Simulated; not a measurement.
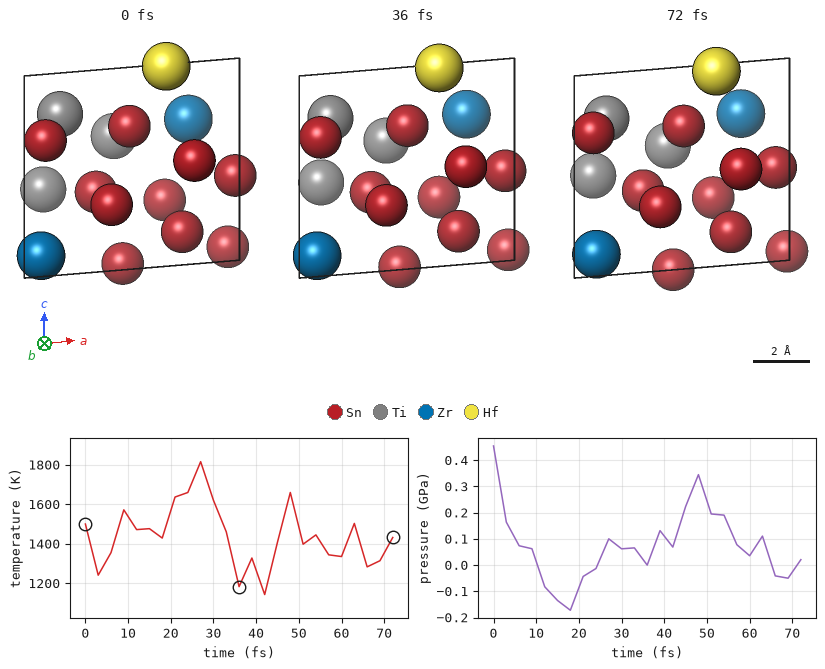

First-principles dynamics of an amorphous cell of composition HfZr₂Ti₃Sn₁₀ (16 atoms in the cell), 72 fs long. Frames and the history of the run. A spheres-only model of the simulation cell, seen along the b axis.

Theory: DFT PBE, scalar-relativistic, plane waves, PAW. Set-up: plane-wave cutoff 320 eV; k-point mesh 1 × 1 × 1; Fermi-Dirac smearing 0.138 eV; set temperature 1600 K; time step 3 fs.

Q: Describe the run.

A: Root-mean-square distances from the starting positions over the second half, with the common drift of all atoms taken out: Ti 0.32 Å, Zr 0.26 Å, Sn 0.23 Å, Hf 0.22 Å. The run lasts only 72 fs, too short to tell vibration from diffusion. The mean temperature in the second half is 1368 K (standard deviation 128 K). The potential energy still changes at the end, so equilibrium isn't shown. The potential energy in the second half lies on average 67.8 meV per atom below the first frame. The mean pressure there is 0.1 GPa.

Limits of the set-up: the cutoff lies below the recommended one; the periodic images lie only 7.3 Å apart, so the values are limited by the cell's size.

The run took 69 s on 2 threads of Arm Neoverse V1, with other jobs on the host, peak memory 0.59 GiB.
